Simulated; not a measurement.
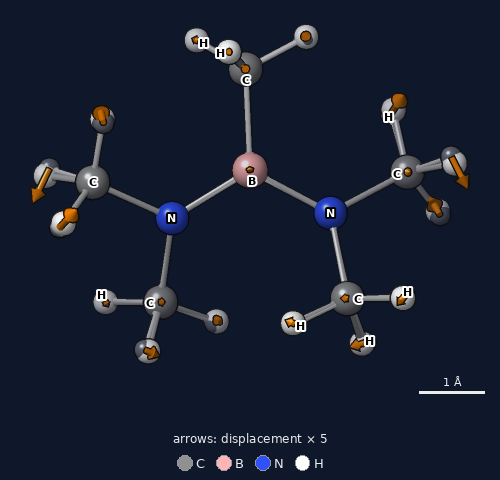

This is a relaxation of C$_{5}$H$_{15}$BN$_{2}$. The starting structure is drawn faded, the final one solid; orange arrows show the displacements, magnified 5 times. The two geometries are superimposed by the best rigid fit.

Style: ball-and-stick. Shown face on.

The start comes from GFN2-xTB.

The calculation used RKS PBE0-D4/def2-TZVP.

Input file:
```yaml
crystal:
  periodic: [false, false, false]
  atoms:
    - {symbol: C, position_ang: [-0.585250, 2.029260, 0.158600]}
    - {symbol: B, position_ang: [-0.152270, 0.491120, 0.025680]}
    - {symbol: N, position_ang: [0.127810, -0.071650, -1.248680]}
    - {symbol: C, position_ang: [1.085900, -1.124430, -1.493540]}
    - {symbol: C, position_ang: [-0.372440, 0.463390, -2.493350]}
    - {symbol: N, position_ang: [-0.036350, -0.277530, 1.210170]}
    - {symbol: C, position_ang: [-0.117530, -1.717890, 1.284040]}
    - {symbol: C, position_ang: [-0.003440, 0.300760, 2.533300]}
    - {symbol: H, position_ang: [0.217960, 2.610210, 0.613050]}
    - {symbol: H, position_ang: [-1.462560, 2.153520, 0.791820]}
    - {symbol: H, position_ang: [-0.801530, 2.505320, -0.793670]}
    - {symbol: H, position_ang: [0.610690, -2.027360, -1.899790]}
    - {symbol: H, position_ang: [1.824840, -0.782600, -2.229120]}
    - {symbol: H, position_ang: [1.615220, -1.377110, -0.580820]}
    - {symbol: H, position_ang: [-0.698790, -0.357010, -3.142370]}
    - {symbol: H, position_ang: [0.398270, 1.030820, -3.031880]}
    - {symbol: H, position_ang: [-1.225610, 1.110740, -2.315710]}
    - {symbol: H, position_ang: [-0.389030, -2.132970, 0.319250]}
    - {symbol: H, position_ang: [-0.892140, -2.003910, 2.005760]}
    - {symbol: H, position_ang: [0.827180, -2.165630, 1.619250]}
    - {symbol: H, position_ang: [0.786150, -0.171960, 3.128160]}
    - {symbol: H, position_ang: [-0.955320, 0.149630, 3.058830]}
    - {symbol: H, position_ang: [0.198260, 1.365290, 2.481040]}
basis:
  gaussian: {orbitals: def2-TZVP}
hamiltonian: {xc: pbe0, dispersion: d4}
relax: {f_tol: 0.005, max_steps: 150}
```

### What did the optimiser do to the structure, and how much energy did it gain?

Over 8 geometry steps the energy falls by 2.23 kJ/mol. The largest force component goes from 0.61 to 0.0035 eV/Å. H17 moves most after the best rigid fit: 0.14 Å. Largest moves by element: H 0.14 Å, C 0.03 Å, B 0.02 Å, N 0.01 Å. Near-neighbour distances that change, for instance: C1–B2 1.603 → 1.588 Å, B2–N3 1.421 → 1.430 Å, C1–H9 1.090 → 1.097 Å, C1–H10 1.089 → 1.094 Å. The run took about 17 s of wall time on a shared GPU.

Hardware: one NVIDIA H100 GPU, with 2 threads (processor not recorded). The GPU was shared, and the program was a development build.
